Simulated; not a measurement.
# Ca2AlO2: a trial structure relaxed

Aim: relax a trial structure of Ca2AlO2 and see where it ends.

Program: an electronic-structure code. Level of theory: DFT PBE, scalar-relativistic, plane waves, PAW. These are calculated values, not measurements.

## Step 1: The structure to begin with

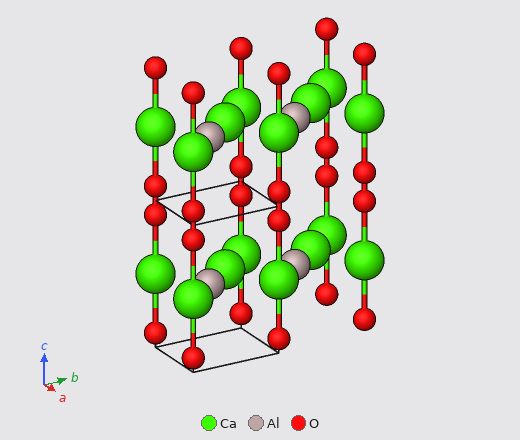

Start, viewed slightly off an axis; calcium green, aluminium light grey, oxygen red. 1×2×2 cells are drawn. Atoms on the faces are drawn again on the opposite ones.

Coordinates:

```
Ca Al O
1.0
     4.25783    0.00000    0.00000
    -2.12892    3.68739    0.00000
     0.00000    0.00000    5.05961
Ca Al O
2 1 2
Direct
  0.00000 0.00000 0.50000
  0.33333 0.66667 0.50000
  0.66667 0.33333 0.50000
  0.00000 0.00000 0.09807
  0.00000 0.00000 0.90193
```

Recipe of the guess: random cell by space group and Wyckoff sites (P-6m2, No. 187). The dimensions are guesses.

## Step 2: Probe: one point on a coarse mesh

Input file input.yaml:

```yaml
crystal:
  lattice:
    - [4.25783281, 0.0, 0.0]
    - [-2.1289164, 3.68739138, 0.0]
    - [0.0, 0.0, 5.05960963]
  atoms:
    - { symbol: Ca, position: [0.0, 0.0, 0.5] }
    - { symbol: Ca, position: [0.33333333, 0.66666667, 0.5] }
    - { symbol: Al, position: [0.66666667, 0.33333333, 0.5] }
    - { symbol: O, position: [0.0, 0.0, 0.09806805] }
    - { symbol: O, position: [0.0, 0.0, 0.90193195] }
basis:
  ecutwfc: 420
kpoints:
  mp_grid: { grid: [6, 6, 4] }
hamiltonian:
  xc: pbe
scf:
  occupations: { method: gaussian, width: 0.1 }
  lower_state_search: "off"
output:
  forces: true
  stress: true
  eigenvalues: true
```

Started as:

```sh
$ dft run input.yaml --threads 1 --pin off --max-ram 2560MiB --backend cpu --events-out ev --progress --plain --runs-dir out
```

Standard output (excerpt; [...] marks lines left out):

```text
[...]
SCF converged after 8 iterations
Free energy (F): -5289.678795 eV
[...]
E sigma→0 (E₀):  -5289.671521 eV
Entropy (-TS):   -0.014548 eV (-2.910 meV/atom)
Fermi energy:    8.768645 eV
[...]
--- Forces (eV/Å), atoms counted from 1 ---
  atom   1  Ca     0.00000000    -0.00000000     0.00000000
  atom   2  Ca    -0.00000000     0.00000000    -0.00000000
  atom   3  Al     0.00000000    -0.00000000     0.00000000
  atom   4  O     -0.00000000    -0.00000000    41.48400821
  atom   5  O      0.00000000    -0.00000000   -41.48400821
[...]
--- Stress (GPa, compression-positive) ---
       57.824645      -0.000000      -0.000000
       -0.000000      57.824645      -0.000000
       -0.000000      -0.000000      97.732309
  P = ⅓ Tr σ = 71.1272 GPa (711.272 kbar)
--- Band table (eV; the first three rows and the last of 21) ---
  k-point 0: bands = ["-32.2044", "-30.5721", "-25.6420", "-14.0412", "-14.0412", "-13.3687", "-12.4074", "-11.7048", "-11.7048", "-5.0048", "-3.0004", "-3.0004", "-2.6412", "3.2274", "7.5134", "7.5134", "8.3522", "8.3522", "9.7640", "9.9422", "11.7055", "11.7055", "13.1838"]
[...]
```

It took 4.7 s on 1 thread of Arm Neoverse V1, shared host; peak memory 0.33 GiB.

Read-out: pressure 71.1 GPa, largest force 41.48 eV/Å, gap on this mesh none (metal). A cheap, loose relaxation comes first.

## Step 3: Spin check on a coarse mesh

Changes to input.yaml since step 2:

```diff
@@ -9,4 +9,4 @@
     - { symbol: Al, position: [0.66666667, 0.33333333, 0.5] }
-    - { symbol: O, position: [0.0, 0.0, 0.09806805] }
-    - { symbol: O, position: [0.0, 0.0, 0.90193195] }
+    - { symbol: O, position: [0.0, 0.0, 0.09806805], spin: 1.0 }
+    - { symbol: O, position: [0.0, 0.0, 0.90193195], spin: 1.0 }
 basis:
@@ -24 +24,4 @@
   eigenvalues: true
+  populations: true
+magnetization:
+  spin_polarized: true
```

Started as:

```sh
$ dft run input.yaml --threads 1 --pin off --max-ram 2560MiB --backend cpu --events-out ev --progress --plain --runs-dir out
```

Standard output (excerpt; [...] marks lines left out):

```text
[...]
SCF converged after 21 iterations
Magnetization: -0.0000 μB (17.5000 up, 17.5000 down)
Absolute magnetization: 0.0000 μB (∫|ρ↑−ρ↓|, with the PAW one-centre terms)
Spin contamination: 0.0000 ħ² per cell (⟨S²⟩ above its minimum at these occupations)
[...]
       -0.000000      57.824505      -0.000000
       -0.000000      -0.000000      97.732196
  P = ⅓ Tr σ = 71.1271 GPa (711.271 kbar)
--- Band table (eV; the first three rows and the last of 42) ---
[... band rows left out ...]
[...]
--- Löwdin populations: 5 sites ---
  site symbol       q [e]    m [muB]
     0     Ca      8.2292    -0.0000
     1     Ca      8.2231    -0.0000
     2     Al      4.5736    -0.0000
     3      O      6.1842     0.0000
     4      O      6.1842     0.0000
  spilling = 0.045876 (of n_electrons = 35.000000)
```

Run time: 26 s. Hardware: 1 thread of Arm Neoverse V1, shared host; peak memory 0.37 GiB.

By site:

| atom | Löwdin electrons |
| --- | --- |
| Ca1 | 8.23 |
| Ca2 | 8.22 |
| Al3 | 4.57 |
| O4 | 6.18 |
| O5 | 6.18 |

The Löwdin counts miss 1.61 of the 35 electrons, which the atomic orbitals do not span, so they are no charges.

The same cell is solved with trial moments on O. The largest site moment that stays is 0.00 μB and the cell's total 0.00 μB. The workflow keeps spin only above 0.25 μB on a site, so the next run goes without spin.

(Part 1 of 4 ends here.)
